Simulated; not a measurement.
## What other settings do to the phonons of Ba2C (model cell, started as cuprite)

Aim: a phonon run on Ba2C (model cell, started as cuprite) at the usual settings, then tests of other inputs against it.

Method: DFT PBEsol, scalar-relativistic, plane waves, PAW.

The structure was built from a prototype and need not be the compound's stable phase.

## 1. Starting point

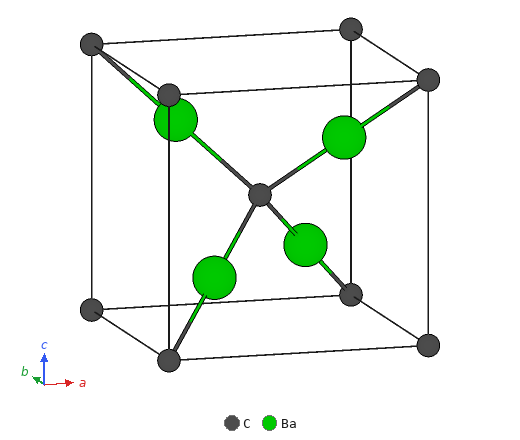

The starting structure, seen slightly off an axis (carbon dark grey, barium green). Bonds to atoms that aren't drawn are left out. Some periodic images of atoms are drawn too.

## 2. Linear response at the zone centre

The cell comes from relaxations at this level that are not shown. The zone centre comes first: it holds the modes that light can see, as far as symmetry allows. No field response is asked, since the mesh shows no gap.

Contents of input.yaml:

```yaml
crystal:
  lattice:
    - [6.1820686643, 0.0, 0.0]
    - [0.0, 6.1820686643, 0.0]
    - [0.0, 0.0, 6.1820686643]
  atoms:
    - { symbol: C, position: [0.0, 0.0, 0.0] }
    - { symbol: C, position: [0.5, 0.5, 0.5] }
    - { symbol: Ba, position: [0.25, 0.25, 0.25] }
    - { symbol: Ba, position: [0.75, 0.75, 0.25] }
    - { symbol: Ba, position: [0.75, 0.25, 0.75] }
    - { symbol: Ba, position: [0.25, 0.75, 0.75] }
kpoints:
  mp_grid: { grid: [6, 6, 6] }
hamiltonian:
  xc: pbesol
scf:
  occupations: { method: methfessel_paxton, width: 0.2 }
output:
  eigenvalues: true
phonons:
  method: dfpt
```

Command:

```sh
$ dft run input.yaml --threads 8 --pin off --max-ram 14336MiB --backend cpu --events-out ev --progress --plain --runs-dir out
```

Numbers of over 12 decimals in the logs are rounded to 6 here.

The program printed:

```text
Engine: dft, aarch64-unknown-linux-gnu
Pseudopotentials: kind: paw
Pseudopotential: C, paw, valence charge 4, recommended cutoff 420 eV (normal), C.paw
Pseudopotential: Ba, paw, valence charge 10, recommended cutoff 420 eV (normal), Ba.paw
Functional definition: PBEsol
  exchange = pbesol_x
  correlation = pbesol_c
Crystal: 6 atoms, lattice volume = 236.266 Å³
Basis set: ecut = 420 eV, 4625 PW (Γ), exchange–correlation on 96×96×96 points (8 copies of the dense FFT grid, shifted against one another)
Bands: 30, of which v1, the nominal top of the filled ones, is band 24 counted from 1 (23 counted from 0)
Symmetry: 48 space group operations
k-points: 68 of 216 (irreducible under 2 space group operations, time reversal used)
Non-local potential: C, projectors of the file, l = 0: 2, l = 1: 2, l = 2: 1
Non-local potential: Ba, projectors of the file, l = 0: 3, l = 1: 2, l = 2: 2, l = 3: 2
PAW form: soft (Blöchl's): semilocal exchange-correlation on the pseudo side does not see the compensation charge
PAW frozen core: C, regenerated for the run's functional, and the local potential with it (the file was generated under x = pbe(κ = 0.804, μ = 0.219515), c = pbe(β = 0.066725))
PAW frozen core: Ba, regenerated for the run's functional, and the local potential with it (the file was generated under x = pbe(κ = 0.804, μ = 0.219515), c = pbe(β = 0.066725))
PAW one-centre angular grid: C, 110 points (default); XC on 64 Gauss nodes
PAW one-centre angular grid: Ba, 194 points (default); XC on 64 Gauss nodes
Initial density: superposition of atomic densities (neutral atoms: chi_scale 0, normalization atom), corrected by the library's trained network
Initial wavefunctions: pseudopotential atomic-orbital guess
Functional: x = pbesol(κ = 0.804, μ = 0.123457), c = pbesol(β = 0.046)
SCF iter   1: F=—  HF=-23937.978194 eV  |F-HF|=—  |Δ(HF+E_count)|=         —  Δρ=5.68e-3  dr2=1.39e-1  ethr=1.77e-3  ⟨swp⟩=10.8  Hψ=25405  notcnv=0
automatic band count: the SCF goes on with 36 bands, as 30 were too few: they end inside the smearing window of the response
preconditioner: auto → Kerker (q_TF=auto, 2.092 Å⁻¹)  [metal: Δε(μ)=0.006 eV  Ē_g=10.770 eV  σ=0.200 eV  W_gap=0.03  n_scr=32 (ndim 8)  ℏωp=15.3 eV  f_vac=0.000  D(μ)=13.34/eV (n_scr^D=122)]
SCF iter   2: F=—  HF=-23937.962088 eV  |F-HF|=—  |Δ(HF+E_count)|=   1.61e-2  S|Δr|=    0.00e0  Δρ=2.52e-3  dr2=2.44e-2  ethr=2.90e-4  ⟨swp⟩=1.0  Hψ=2992  notcnv=0
SCF iter   3: F=—  HF=-23937.959264 eV  |F-HF|=—  |Δ(HF+E_count)|=   2.82e-3  S|Δr|=    0.00e0  Δρ=5.27e-4  dr2=1.61e-3  ethr=5.08e-5  ⟨swp⟩=2.0  Hψ=2620  notcnv=0
SCF iter   4: F=—  HF=-23937.959180 eV  |F-HF|=—  |Δ(HF+E_count)|=   8.36e-5  S|Δr|=    0.00e0  Δρ=2.01e-4  dr2=1.71e-4  ethr=3.34e-6  ⟨swp⟩=2.0  Hψ=3771  notcnv=0
SCF iter   5: F=—  HF=-23937.959168 eV  |F-HF|=—  |Δ(HF+E_count)|=   1.24e-5  S|Δr|=    0.00e0  Δρ=7.51e-5  dr2=1.66e-5  ethr=3.57e-7  ⟨swp⟩=1.2  Hψ=2221  notcnv=0
SCF iter   6: F=—  HF=-23937.959172 eV  |F-HF|=—  |Δ(HF+E_count)|=   4.19e-6  S|Δr|=    0.00e0  Δρ=1.24e-5  dr2=4.91e-7  ethr=3.47e-8  ⟨swp⟩=3.0  Hψ=4198  notcnv=0
SCF iter   7: F=—  HF=-23937.959125 eV  |F-HF|=—  |Δ(HF+E_count)|=   4.73e-5  S|Δr|=    0.00e0  Δρ=3.83e-6  dr2=3.53e-8  ethr=1.02e-9  ⟨swp⟩=2.4  Hψ=2846  notcnv=0
SCF iter   8: F=—  HF=-23937.959125 eV  |F-HF|=—  |Δ(HF+E_count)|=   1.70e-8  S|Δr|=    0.00e0  Δρ=1.23e-6  dr2=8.54e-9  ethr=7.35e-11  ⟨swp⟩=3.0  Hψ=4128  notcnv=0
SCF iter   9: F=—  HF=-23937.959125 eV  |F-HF|=—  |Δ(HF+E_count)|=  4.18e-10  S|Δr|=    0.00e0  Δρ=1.36e-7  dr2=9.04e-11  ethr=1.78e-11  ⟨swp⟩=1.8  Hψ=2284  notcnv=0
SCF iter  10: F=-23937.959125 eV  HF=-23937.959125 eV  |F-HF|=3.64e-12  |Δ(HF+E_count)|=  2.18e-11  S|Δr|=    0.00e0  Δρ=2.55e-8  dr2=1.38e-12  ethr=1.00e-12  ⟨swp⟩=12.2  Hψ=14629  notcnv=0
SCF 1 converged in 10 iterations: F = -23937.959125 eV  dr2 = 1.38e-12
  greatest PAW one-centre occupation: 0.957 electrons in one spin orbital (limit 2), on the Ba atom at site 4 (counted from 0), in its partial waves of l = 0
DFPT response loops at Γ: preconditioner auto → Kerker (q_TF=auto, 2.092 Å⁻¹) (partly filled bands, converged f_vac=0.000); β = 1.00, the filter's whole step (`scf.mixing.beta` (0.50) is not read by the response loops under this deck's `scf.mixing.preconditioner`; to damp them name `kerker` or `kerker_dos`, under which they read `scf.mixing.beta`, and type it under 1.00, their step now; both keys bind the ground state too); Broyden in place of MSR1
SCF converged after 10 iterations
Stability not checked: this state was not tested for a lower state beside it, because cold or Methfessel-Paxton smearing, or corrected tetrahedra, fill the levels in a way that the test cannot read (fill_not_monotonic; see scf.lower_state_search)
Free energy (F): -23937.959125 eV
Harris-Foulkes:  -23937.959125 eV  (|F-HF|=3.64e-12)
Internal energy: -23937.932134 eV  (E = F + TS)
E sigma→0 (E₀):  -23937.952377 eV
Entropy (-TS):   -0.026991 eV (-4.498 meV/atom)
Fermi energy:    6.397617 eV
--- Per-component energies (eV) ---
  E_band       = -270.628250
  E_kinetic    = 836.480012
  E_local      = -1688.633043  (includes V_loc(G=0)·N_el)
  E_nonlocal   = 290.317508
  E_hartree    = 551.210616
  E_xc         = -756.519806
  E_vxc        = -652.852140  (∫ρ·V_xc dr)
  E_paw        = -20750.507226  (= ΣΔE_a)
  E_vpaw       = -158.361851  (= ΣTr[D̂ρ^β])
  E_aug_tail   = -0.000000  (compensation charges beyond the density's cutoff)
  E_ewald      = -2420.928129
  E_core_change = 0.647934  (= ΣΔE_core)
  E_smearing   = -0.026991  (= −TS)
  E_closure    = 0.000000  (closes the sum)
  Σ components = -23937.959125   (vs F -23937.959125, Δ=0.00e0)
--- Band table (eV; the first three rows and the last of 68) ---
  k-point 0: bands = [... 20 lower, 4.5462, 4.6611, 6.5955, 6.5955, 7.0953, 7.0953, 7.0953, 7.1427, ... 8 higher]
  k-point 1: bands = [... 20 lower, 4.6886, 4.8070, 6.5522, 6.6869, 6.6869, 6.7186, 7.1075, 7.1606, ... 8 higher]
  k-point 2: bands = [... 20 lower, 5.0424, 5.1729, 6.1830, 6.1830, 6.3936, 6.8606, 7.0724, 7.4045, ... 8 higher]
  k-point 67: bands = [... 20 lower, 4.8288, 6.2777, 6.2777, 6.2777, 6.6730, 6.6730, 6.6730, 8.5298, ... 8 higher]
--- Phonons (Γ-DFPT): 2 representative perturbations + reference, on 68 of 216 k-points (Σ response iterations 7) ---
  k mesh reduced under 2 symmetry operations, with k and −k counted as one. Each operation leaves every solved perturbation unchanged. A smaller set is not used because it would not reduce the number of displacements times k-points to solve
  ASR residual: 2.596e-5 → 0.000e0 eV/Å²; symmetrization residual: 1.096e-6 eV/Å²
  ASR residual per site (eV/Å²): 2.60e-5 2.60e-5 4.25e-6 4.25e-6 4.25e-6 4.25e-6
  Γ frequencies (cm⁻¹): -114.31 -114.31 -114.31 0.00 0.00 0.00 33.31 33.31 33.31 52.65 52.65 111.27 146.25 146.25 146.25 202.79 202.79 202.79
  non-analytic LO–TO correction: not included (Born effective charges unavailable; polar crystals: no LO–TO splitting at Γ)
```

Wall time 26 s (8 threads of Arm Neoverse V2, shared host); peak memory 2.5 GiB.

This step gave:

```yaml
volume_per_atom: 39.38 Å³
gap_on_the_k_mesh: 0 eV
sum_rule_residual_before_enforcement: 2.60e-5 eV/Å²
point_group: m-3m
highest_optical_mode_at_the_zone_centre_no_lo_to_term: 202.8 cm⁻¹
lowest_optical_zone_centre_mode: -114.3 cm⁻¹
```

Patterns of degenerate modes are one choice out of their space. Modes at Γ, with each element's share of the kinetic energy (negative means imaginary):

```csv
mode,frequency (cm⁻¹),symmetry,C %,Ba %
1,-114.3,T1u,34,66
2,-114.3,T1u,34,66
3,-114.3,T1u,34,66
4,0.0,acoustic,4,96
5,0.0,acoustic,4,96
6,0.0,acoustic,4,96
7,33.3,T2u,0,100
8,33.3,T2u,0,100
9,33.3,T2u,0,100
10,52.6,Eu,0,100
11,52.6,Eu,0,100
12,111.3,A2u,0,100
13,146.2,T2g,100,0
14,146.2,T2g,100,0
15,146.2,T2g,100,0
16,202.8,T1u,62,38
17,202.8,T1u,62,38
18,202.8,T1u,62,38
```

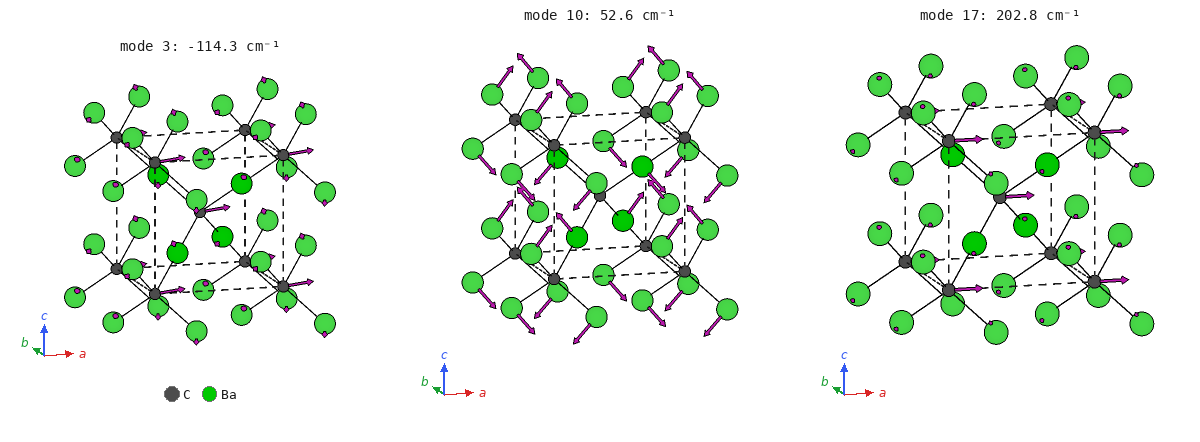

Displacement patterns of modes 3, 10 and 17 at Γ; arrows are exaggerated. Some periodic images of atoms are drawn too.

Before it was imposed, the acoustic sum rule was missed by 2.6e-5 eV/Å². Small misses are needed for a sound result but don't prove that mesh and cutoff are converged. The lowest optical mode is imaginary, 114.3i cm⁻¹, so the energy falls along it.

## 3. The dispersion

Stability and thermal properties need the whole zone. Linear response on a 2×2×2 q mesh gives force constants as far as a supercell of that size would.

input.yaml, as its differences from that of step 2:

```diff
@@ -22 +22,8 @@
   method: dfpt
+  qmesh: [2, 2, 2]
+  temperatures: { t_max: 1000, t_step: 50 }
+  qpath:
+    path:
+      - [[0.0, 0.0, 0.0], [0.0, 0.5, 0.0], [0.5, 0.5, 0.0], [0.0, 0.0, 0.0], [0.5, 0.5, 0.5], [0.0, 0.5, 0.0]]
+      - [[0.5, 0.5, 0.5], [0.5, 0.5, 0.0]]
+    npoints: 10
```

The program printed:

```text
Warning: phonons: the dynamical matrix that this run interpolates holds no multipole term above the dipole-dipole one, and a site of this crystal is no centre of inversion, so its interpolated transverse optical and acoustic branches and sound speeds can stay off near Gamma, and the density of states and the thermodynamics with them. What a run solves at a wave vector of phonons.qpoints, Gamma apart, where the deck admits one, is free of this, and under fd what a larger phonons.supercell samples
[...]
Crystal: 6 atoms, lattice volume = 236.266 Å³
Basis set: ecut = 420 eV, 4625 PW (Γ), exchange–correlation on 96×96×96 points (8 copies of the dense FFT grid, shifted against one another)
Bands: 30, of which v1, the nominal top of the filled ones, is band 24 counted from 1 (23 counted from 0)
Symmetry: 48 space group operations
k-points: 20 of 216
[...]
SCF iter   1: F=—  HF=-23937.978470 eV  |F-HF|=—  |Δ(HF+E_count)|=         —  Δρ=5.68e-3  dr2=1.39e-1  ethr=1.77e-3  ⟨swp⟩=10.9  Hψ=7486  notcnv=0
[...]
SCF iter  10: F=-23937.959125 eV  HF=-23937.959125 eV  |F-HF|=1.46e-11  |Δ(HF+E_count)|=  2.55e-11  S|Δr|=    0.00e0  Δρ=3.13e-8  dr2=2.75e-12  ethr=1.00e-12  ⟨swp⟩=11.2  Hψ=4324  notcnv=0
SCF 1 converged in 10 iterations: F = -23937.959125 eV  dr2 = 2.75e-12
[...]
iter 1 solved again at ethr=2.99e-7 eV; its pass at ethr=3.10e-3 eV (dr2=1.43e-4 eV) is discarded
SCF iter   1: F=—  HF=-23937.959172 eV  |F-HF|=—  |Δ(HF+E_count)|=         —  Δρ=6.54e-7  dr2=1.32e-9  ethr=2.99e-7  ⟨swp⟩=3.9  Hψ=5026  notcnv=0
eigensolver tolerance schedule: the retry pair's looser diagonalisation over-reported the residual by 108745.05 of it (diagonalisation noise at an unbounded share of the residual, at the tolerance the schedule requests for it); recorded, not acted on — ethr = c·dr2/N_el stays at c = 1.0e-1
[...]
SCF iter   2: F=—  HF=-23937.959125 eV  |F-HF|=—  |Δ(HF+E_count)|=   4.75e-5  S|Δr|=    0.00e0  Δρ=4.54e-7  dr2=8.78e-10  ethr=2.75e-12  ⟨swp⟩=4.1  Hψ=1800  notcnv=0
[...]
SCF iter   5: F=-23937.959125 eV  HF=-23937.959125 eV  |F-HF|=7.28e-12  |Δ(HF+E_count)|=    0.00e0  S|Δr|=    0.00e0  Δρ=3.70e-8  dr2=3.26e-12  ethr=1.00e-12  ⟨swp⟩=1.9  Hψ=1565  notcnv=0
SCF 2 converged in 5 iterations: F = -23937.959125 eV  dr2 = 3.26e-12
phonons: the bands overlap, so this run is a metal and interpolates without the dipole-dipole term. If the crystal is really an insulator or semiconductor, its LO-TO splitting is missing
NSCF: frozen V_eff on 20 k-points
[...]
DFPT response loops at q = (0, 0, 0) (fractional): preconditioner auto → Kerker (q_TF=auto, 2.092 Å⁻¹) (partly filled bands, converged f_vac=0.000); β = 1.00, the filter's whole step (`scf.mixing.beta` (0.50) is not read by the response loops under this deck's `scf.mixing.preconditioner`; to damp them name `kerker` or `kerker_dos`, under which they read `scf.mixing.beta`, and type it under 1.00, their step now; both keys bind the ground state too); Broyden in place of MSR1
[...]
SCF converged after 10 iterations
[...]
Free energy (F): -23937.959125 eV
[...]
Internal energy: -23937.932134 eV  (E = F + TS)
E sigma→0 (E₀):  -23937.952377 eV
Entropy (-TS):   -0.026991 eV (-4.498 meV/atom)
Fermi energy:    6.397617 eV
[...]
--- Band table (eV; the first three rows and the last of 20) ---
  k-point 0: bands = [... 20 lower, 4.5462, 4.6611, 6.5955, 6.5955, 7.0953, 7.0953, 7.0953, 7.1427, ... 8 higher]
  k-point 1: bands = [... 20 lower, 4.6886, 4.8070, 6.5522, 6.6869, 6.6869, 6.7186, 7.1075, 7.1606, ... 8 higher]
  k-point 2: bands = [... 20 lower, 5.0424, 5.1729, 6.1830, 6.1830, 6.3936, 6.8606, 7.0724, 7.4045, ... 8 higher]
  k-point 19: bands = [... 20 lower, 4.8288, 6.2777, 6.2777, 6.2777, 6.6730, 6.6730, 6.6730, 8.5298, ... 8 higher]
--- Phonons (Γ-DFPT): 2 representative perturbations + reference (Σ response iterations 7) ---
  ASR residual: 3.020e-5 → 0.000e0 eV/Å²; symmetrization residual: 3.317e-7 eV/Å²
  ASR residual per site (eV/Å²): 3.02e-5 3.02e-5 4.21e-6 4.21e-6 4.21e-6 4.21e-6
[...]
--- Phonons (arbitrary-q DFPT): 4 irreducible q on the 2×2×2 mesh ---
  q = [0.0000, 0.0000, 0.0000] (star 1, of the zone-centre solve; hermiticity 3.71e-7, symmetrization 5.33e-13): -114.31 -114.31 -114.31 -0.00 0.00 0.00 33.31 33.31 33.31 52.65 52.65 111.27 146.25 146.25 146.25 202.79 202.79 202.79
  q = [0.0000, 0.0000, -0.5000] (star 3, 4 solved perturbations in 284 linear systems a pass and spin channel, the states on 112 of 216 k-point pairs; hermiticity 7.98e-7, symmetrization 1.50e-13): -131.72 -131.72 -117.75 -117.75 -18.38 -18.38 31.90 31.90 31.91 31.91 42.09 42.09 63.72 63.72 115.58 115.58 233.29 233.29
[...]
sum rule: each row above includes the acoustic sum rule's correction from the zone centre's row sums; it moved no ω² by more than (0.83 cm⁻¹)²
  mesh force constants: q→R imaginary residual 3.45e-17; ASR residual 3.020e-5 → 0.000e0 eV/Å²; symmetrization residual 2.665e-15 eV/Å²
  interpolated dispersion: 62 rows × 18 modes
  density of states and harmonic sums: on the 10×10×10 q-mesh, interpolated from the force constants of a 2×2×2 supercell (no non-analytic term)
  largest difference from the sums on the solved wave vectors: F 1.74e-2 eV, S 2.20e-5 and C_V 3.07e-6 eV/K
  zero-point energy: 0.068994 eV/cell   skipped modes (ω ≤ 0): 347, of them read as no rigid motion or as one in doubt: 344 (6.283e0 modes/cell left out, lowest -131.72 cm⁻¹)   left out of the sums: 3.49e-1 of the cell's modes: C_V's classical limit lies that fraction below 3 k_B per atom; for a crystal, a wire or a layer, F and S can be off by more, and a phonons.interpolated_qmesh denser along its periods is the remedy for the sampling
```

The job ended after 2 min (8 threads; peak memory 2.8 GiB).

Numbers from this step:

```yaml
sum_rule_residual_before_enforcement: 3.02e-5 eV/Å²
lowest_frequency_on_the_path: -131.7 cm⁻¹
highest_frequency_on_the_path_or_at_a_solved_wavevector: 233.3 cm⁻¹
lowest_mode_on_the_q_mesh_acoustic_modes_at_gamma_apart: -131.7 cm⁻¹
```

Frequencies (cm⁻¹) solved at each irreducible wavevector; negative means imaginary. Frequencies by wavevector, by row:

```csv
q in reciprocal lattice units,star,mode 1,mode 2,mode 3,mode 4,mode 16,mode 17,mode 18
0 0 0,1,-114.3,-114.3,-114.3,0,202.8,202.8,202.8
0 0 -0.5,3,-131.7,-131.7,-117.8,-117.8,115.6,233.3,233.3
0 -0.5 -0.5,3,-75.6,-75.6,-58,-58,141.9,209.1,209.1
-0.5 -0.5 -0.5,1,-78.4,-78.4,-78.4,-70.5,206.1,206.1,206.1
```

Symmetry leaves 4 wavevectors to solve. The lowest mode among them, the acoustic zeros apart, lies at q = (0, 0, -0.5) and is imaginary, 131.7i cm⁻¹, so the energy falls along it.

(Continued in part 2 of 2.)

[Logs are printed without paths, hosts, clocks, repeated set-up lines and the standing remarks that a program may print on its own settings, such as how far it seeks lower states.]

[Hosts, paths, dates, database ids (printed as entryN), source tags and the programs' standing remarks are cut or masked in the printed files.]
